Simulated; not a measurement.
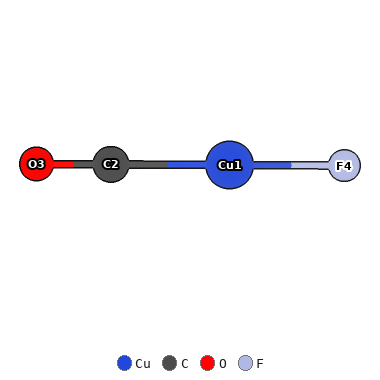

The system is Cu(CO)F; the picture shows the reference structure. The first coordinate is: bond length Cu1–C2; the second: bond length Cu1–F4. Nothing is relaxed (all other coordinates rigid). The scan uses a 7 × 7 grid. Points are written as (first, second). All energies are given in kJ/mol relative to the lowest grid point. These are results of RKS wB97X-V/def2-SVP, not measurements.

Its coordinates:

```xyz
4

Cu   -0.0073    0.0023   -0.7473
C     0.0102   -0.0031    1.0540
O     0.0213   -0.0066    2.1845
F    -0.0241    0.0074   -2.4912
```

Range: bond length Cu1–C2 from 1.549 to 2.522 Å; bond length Cu1–F4 from 1.535 to 2.180 Å.

### What landscape does the calculation give?

The lowest grid point is at (1.873 Å, 1.750 Å). The bottom of the well lies between grid points, at about (1.799 Å, 1.743 Å), about 3.3 kJ/mol lower on the interpolated surface. It is the only kind of minimum in the scanned range. The highest grid point, (2.522 Å, 2.180 Å), lies 200 kJ/mol above the lowest. Round the minimum the two coordinates are nearly uncoupled.

```csv
"bond length Cu1–F4 ↓, bond length Cu1–C2 →",1.549,1.711,1.873,2.036,2.198,2.360,2.522
2.180,190,118,111,129,154,179,200
2.072,149,79,73,92,118,144,165
1.965,113,44,39,59,86,112,134
1.857,84,16,12,33,60,87,109
1.750,71,4,0,21,50,77,99
1.642,85,18,14,36,65,92,114
1.535,147,77,73,95,124,151,173
```

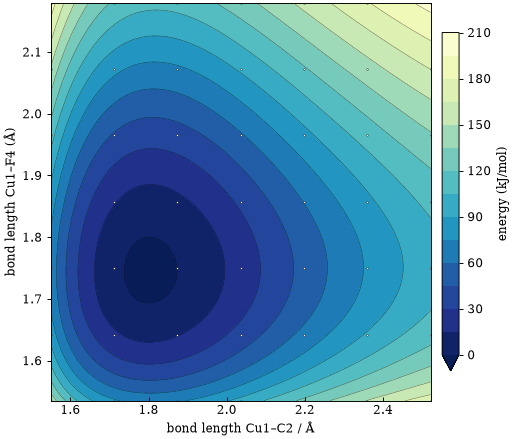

Drawn: filled contours, dots at the grid points. Between grid points the surface is interpolated.

Each point was launched as `dft run input.yaml --threads 1 --pin off --max-ram 2560MiB --backend cpu --events-out ev --progress --plain --runs-dir out`. The whole map (49 points run) took 7.5 min on 1 thread of Arm Neoverse V2 (shared host).
